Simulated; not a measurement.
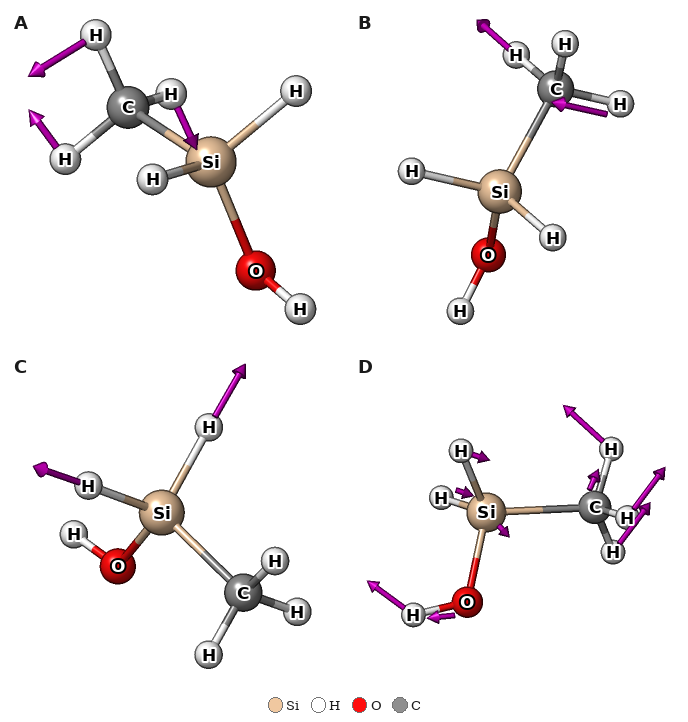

4 normal modes of one molecule or complex, as arrows. Harmonic vibrations computed with RKS PBE0-D4/def2-TZVP at a stationary point of the same level.

Match the panels to the wavenumbers 247 cm⁻¹, 1444 cm⁻¹, 2192 cm⁻¹, 3143 cm⁻¹.

Answer. A: 1444 cm⁻¹, H–C–H bending
B: 3143 cm⁻¹, out-of-phase stretching of 2 C–H bonds
C: 2192 cm⁻¹, in-phase stretching of 2 Si–H bonds
D: 247 cm⁻¹

Time and hardware: the PBE0-D4/def2-TZVP vibrational analysis behind this (9 atoms in its input) needed 33 s of wall time on 4 threads of Arm Neoverse V2. The host was shared with other jobs. The program was a development build.
